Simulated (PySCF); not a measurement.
## Electronic structure of C₇H₁₆S (SMILES CCCSCC(C)C) in real space

```xyz
24

C     3.5863    0.9266   -0.3726
C     2.5097   -0.0659   -0.7953
C     1.6628   -0.4971    0.3917
S     0.3885   -1.7205   -0.0643
C    -0.9016   -0.6349   -0.7614
C    -1.7636    0.0378    0.3032
C    -2.6752    1.0730   -0.3532
C    -2.5817   -1.0005    1.0639
H     4.1836    1.2251   -1.2307
H     4.2457    0.4804    0.3686
H     3.1373    1.8180    0.0611
H     2.9727   -0.9496   -1.2386
H     1.8729    0.3919   -1.5562
H     2.2779   -0.9950    1.1408
H     1.1617    0.3523    0.8560
H    -0.4036    0.0999   -1.3937
H    -1.5105   -1.2846   -1.3898
H    -1.1069    0.5534    1.0138
H    -3.3324    0.5927   -1.0750
H    -3.2896    1.5639    0.3978
H    -2.0929    1.8333   -0.8699
H    -3.2881   -1.4878    0.3949
H    -1.9274   -1.7604    1.4847
H    -3.1372   -0.5322    1.8729
```

Geometry: GFN2-xTB.

Computed with PySCF 2.14.0, PBE0/6-31G*, SCF density, gas phase, non-relativistic.

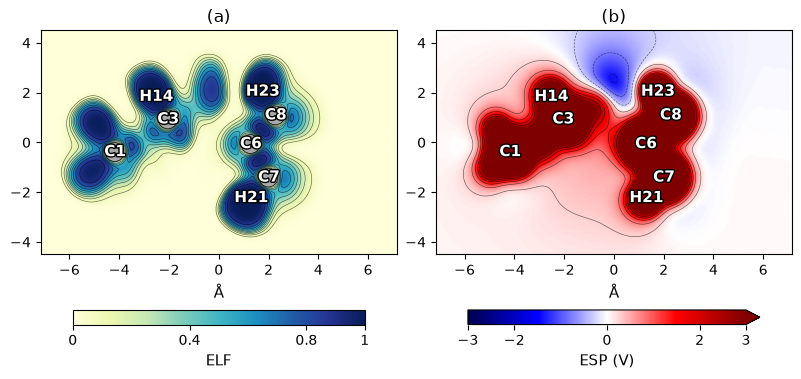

Figure 1. (a) electron localisation function; (b) molecular electrostatic potential on the plane of atoms C6, C7 and H21. Grey discs cover the atomic cores in the ELF map.

### Interpret the plot.

- Atoms in the plane: C and H.
- C–C (1.53 Å): the ELF peaks at about 0.95 between the atoms; a shared electron pair.
- C–H (1.09 Å): the ELF climbs to about 1 towards the hydrogen, as it does in any bond to H (an ordinary covalent bond to hydrogen).
- Outside the dense part of the molecule the potential is most negative (−1.4 V) near S4, which lies off the plane.

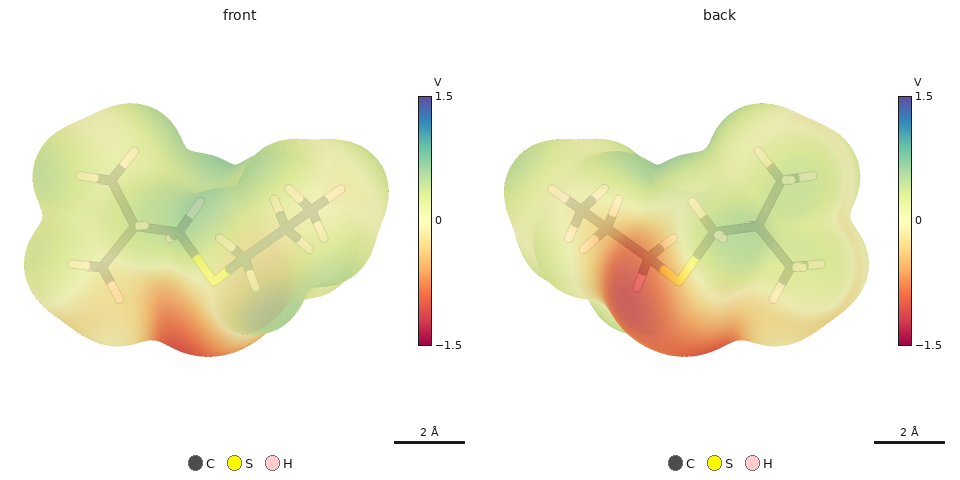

Figure 2. The electrostatic potential painted on the density surface at 0.001 e/bohr³, seen from the front and from behind; the colour scale runs from red (negative) to blue (positive).

### Where is the surface potential most negative and most positive?

The most negative region (about −1.1 V) lies over S4, the most positive (about +0.6 V) over H13, H15 and H16.

### What dipole moment does the calculation give?

Its dipole moment is 1.82 D.

The PBE0/6-31G* NMR shielding run behind this (24 atoms in its input) needed 48 s of wall time on one thread of Arm Neoverse N1, with a peak memory of 0.91 GiB. The host was shared with other jobs.
